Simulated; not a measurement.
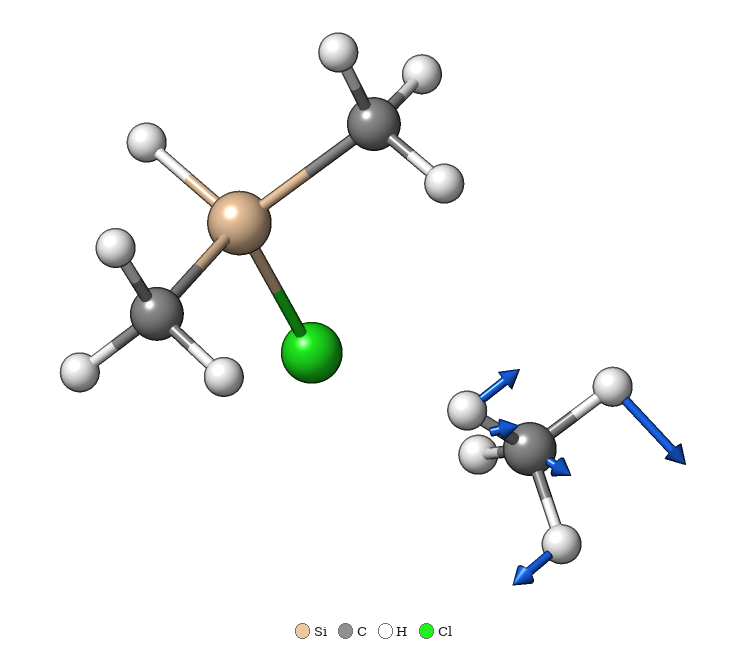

The arrows show one normal mode. Harmonic vibrations computed with RKS PBE0-D4/def2-TZVP at a stationary point of the same level.

Q: Estimate its harmonic wavenumber.

A: 64 cm⁻¹; it is mode 4 of 42 counted from the lowest.

The PBE0-D4/def2-TZVP vibrational analysis behind this (16 atoms in its input) took 6.7 min on 8 threads of Intel Xeon at 2.5 GHz. The host was shared with other jobs. The program was a development build.
